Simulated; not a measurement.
# Tl3I: structure types compared, part 3 of 3

Aim: relax 2 candidate structures of Tl3I by the same steps and rank them by energy.

DFT PBE, scalar-relativistic, plane waves, PAW. Earlier steps stand in the parts before.

**7. Variant: ecutwfc 800 eV, scf.algorithm density_mixing**

The input, input.yaml:

```yaml
crystal:
  lattice:
    - [5.2414991516, 0.0, 0.0]
    - [0.0, 5.2414991516, 0.0]
    - [0.0, 0.0, 5.2414991516]
  atoms:
    - { symbol: Tl, position: [0.0, 0.5, 0.5] }
    - { symbol: Tl, position: [0.5, 0.0, 0.5] }
    - { symbol: Tl, position: [0.5, 0.5, 0.0] }
    - { symbol: I, position: [0.0, 0.0, 0.0] }
basis:
  ecutwfc: "800 eV"
kpoints:
  mp_grid: { grid: [10, 10, 10] }
hamiltonian:
  xc: pbe
scf:
  occupations: { method: gaussian, width: 0.1 }
  algorithm: density_mixing
output:
  forces: true
  eigenvalues: true
  stress: true
```

Launch:

```
> dft run input.yaml --threads 1 --pin off --max-ram 2560MiB --backend cpu --events-out ev --progress --plain --runs-dir out
```

Standard output, cut to the lines that bear on the results:

```text
Warning: RAYON_NUM_THREADS=1 ignored (pool sized by the plan → 1); use --threads N
[...]
Pseudopotentials: kind: paw
Pseudopotential: Tl, paw, valence charge 13, recommended cutoff 420 eV (normal), Tl.paw
Pseudopotential: I, paw, valence charge 17, recommended cutoff 420 eV (normal), I.paw
Functional definition: PBE
[...]
Crystal: 4 atoms, lattice volume = 144.001 Å³
[...]
--- Forces (eV/Å), atoms counted from 1 ---
  atom   1  Tl     0.00000000    -0.00000000     0.00000000
  atom   2  Tl     0.00000000    -0.00000000     0.00000000
  atom   3  Tl     0.00000000    -0.00000000     0.00000000
  atom   4  I     -0.00000000     0.00000000     0.00000000
[...]
--- Stress (GPa, compression-positive) ---
       -0.003217       0.000000       0.000000
        0.000000      -0.003217       0.000000
        0.000000       0.000000      -0.003217
  P = ⅓ Tr σ = -0.0032 GPa (-0.032 kbar)
--- Band table (eV; the first three rows and the last of 56) ---
[...]
```

It took 47 s on 1 thread of AMD EPYC 7R43 (Zen 3), shared host; peak memory 0.85 GiB.

| run | ending | energy change | pressure (GPa) | gap (eV) | force (eV/Å) | cycles | time |
| --- | --- | --- | --- | --- | --- | --- | --- |
| step 6 | converged | 0 | 0.0 | 0.00 | 0.00 | - | 88 s |
| variant | converged | -1.4 meV/atom | 0.0 | 0.00 | 0.00 | 8 | 47 s |

Changing the cutoff and solver moves the energy by -1.4 meV/atom. More plane waves (800 against 420 eV) lower the energy, so the reference carries about that much basis error.

**8. Relaxation repeated from the new cell (candidate B)**

The input, input.yaml:

```yaml
crystal:
  lattice:
    - [5.2414991516, 0.0, 0.0]
    - [0.0, 5.2414991516, 0.0]
    - [0.0, 0.0, 5.2414991516]
  atoms:
    - { symbol: Tl, position: [0.0, 0.5, 0.5] }
    - { symbol: Tl, position: [0.5, 0.0, 0.5] }
    - { symbol: Tl, position: [0.5, 0.5, 0.0] }
    - { symbol: I, position: [0.0, 0.0, 0.0] }
basis:
  ecutwfc: 420
kpoints:
  mp_grid: { grid: [10, 10, 10] }
hamiltonian:
  xc: pbe
scf:
  occupations: { method: gaussian, width: 0.1 }
output:
  forces: true
  stress: true
  eigenvalues: true
relax:
  adjacent_minimum: "off"
  f_tol: 0.01
  max_steps: 80
  cell: { stress_tol: 0.05 }
```

Launch:

```
> dft run input.yaml --threads 1 --pin off --max-ram 2560MiB --backend cpu --events-out ev --progress --plain --runs-dir out
```

Standard output, cut to the lines that bear on the results:

```text
Warning: RAYON_NUM_THREADS=1 ignored (pool sized by the plan → 1); use --threads N
[...]
[... 4 set-up lines as earlier in the session ...]
[...]
Crystal: 4 atoms, lattice volume = 144.001 Å³
[...]
--- Relaxed structure (1 steps of the walk, 1 accepted, 1 SCFs on fresh bases) ---
  F+E_penalty+E_count = -41846.09468611 eV   max|allowed force component| = 5.907e-29 eV/Å   (the final SCF, on the basis selected at the relaxed cell)
  cell:  # Å, volume = 144.0013 Å³
    - [5.2414991516, 0.0, 0.0]
    - [0.0, 5.2414991516, 0.0]
    - [0.0, 0.0, 5.2414991516]
  atoms:
    - { symbol: Tl, position: [0.0, 0.5, 0.5] }
    - { symbol: Tl, position: [0.5, 0.0, 0.5] }
    - { symbol: Tl, position: [0.5, 0.5, 0.0] }
    - { symbol: I, position: [0.0, 0.0, 0.0] }
```

Run time: 50 s. Hardware: 1 thread of AMD EPYC 7R43 (Zen 3), shared host; peak memory 0.56 GiB.

Relaxation path:

| step | energy from step 1 (eV/cell) | largest force component (eV/Å) | pressure (GPa) | volume (Å³) |
| --- | --- | --- | --- | --- |
| 1 | 0.0000 | 0.0000 | 0.00 | 144.00 |
| 2 | 0.0000 | 0.0000 | 0.00 | 144.00 |

Step 1 is the start. Step 2 repeats the geometry before it on a plane-wave basis chosen anew for that cell, so its energy need not be comparable with the rows above.

|  | before | after | change |
| --- | --- | --- | --- |
| a (Å) | 5.241 | 5.241 | 0.0 % |
| b (Å) | 5.241 | 5.241 | 0.0 % |
| c (Å) | 5.241 | 5.241 | 0.0 % |
| volume (Å³/atom) | 36.00 | 36.00 | 0.0 % |
| shortest distance (Å) | 3.706 | 3.706 | 0.0 % |
| space group (0.01 Å) | Pm-3m | Pm-3m | same |

Forces and stress were held to the start's 48 operations: a distortion of lower symmetry was not tested.

**9. Variant: occupations.width 0.005**

input.yaml, as its differences from that of step 8:

```diff
@@ -17,11 +17,6 @@
 scf:
-  occupations: { method: gaussian, width: 0.1 }
+  occupations: { method: gaussian, width: 0.005 }
 output:
   forces: true
+  eigenvalues: true
   stress: true
-  eigenvalues: true
-relax:
-  adjacent_minimum: "off"
-  f_tol: 0.01
-  max_steps: 80
-  cell: { stress_tol: 0.05 }
```

Launch:

```
> dft run input.yaml --threads 1 --pin off --max-ram 2560MiB --backend cpu --events-out ev --progress --plain --runs-dir out
```

Standard output, cut to the lines that bear on the results:

```text
Warning: RAYON_NUM_THREADS=1 ignored (pool sized by the plan → 1); use --threads N
[...]
[... 4 set-up lines as earlier in the session ...]
[...]
Crystal: 4 atoms, lattice volume = 144.001 Å³
[...]
--- Forces (eV/Å), atoms counted from 1 ---
  atom   1  Tl     0.00000000     0.00000000     0.00000000
  atom   2  Tl     0.00000000    -0.00000000     0.00000000
  atom   3  Tl     0.00000000     0.00000000     0.00000000
  atom   4  I     -0.00000000     0.00000000     0.00000000
[...]
--- Stress (GPa, compression-positive) ---
        0.002790       0.000000       0.000000
        0.000000       0.002790      -0.000000
        0.000000      -0.000000       0.002790
  P = ⅓ Tr σ = 0.0028 GPa (0.028 kbar)
--- Band table (eV; the first three rows and the last of 56) ---
[...]
```

Wall time 15 s (1 thread of AMD EPYC 7R43 (Zen 3), shared host); peak memory 0.55 GiB.

| run | ending | energy change | pressure (GPa) | gap (eV) | force (eV/Å) | cycles | time |
| --- | --- | --- | --- | --- | --- | --- | --- |
| step 8 | converged | 0 | 0.0 | 0.00 | 0.00 | - | 50 s |
| variant | converged | +0.1 meV/atom (σ→0) | 0.0 | 0.00 | 0.00 | 7 | 15 s |

Changing the smearing hardly moves the energy: +0.1 meV/atom.

**10. What came out**

The summary covers parts 1 to 3.

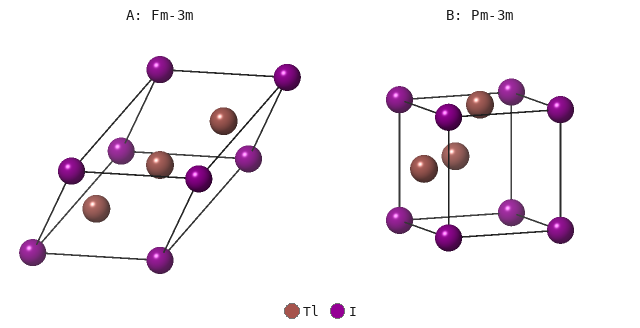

The relaxed structures, one cell each, at one scale.

Formation energies count from the elements, computed with the same settings in runs not shown here.

```
candidate                                   start  space group at the end  atoms  volume (Å³/atom)  energy above the lowest (meV/atom)  gap on the mesh (eV)  formation energy (eV/atom)
        B      Cu3Au (L1_2) type (Pm-3m, No. 221)                   Pm-3m      4             36.00                                 0.0                  0.00                      -0.182
        A  anti-BiF3 (D0_3) type (Fm-3m, No. 225)                   Fm-3m      4             35.58                               103.9                  0.00                      -0.078
```

What this shows: The lowest is B, in Pm-3m; A follows 104 meV/atom higher. The ranking holds among these candidates alone. With -0.18 eV/atom the lowest lies under the elements, which doesn't yet make it stable against other compounds of them. The runs treat I, Tl without spin-orbit coupling.
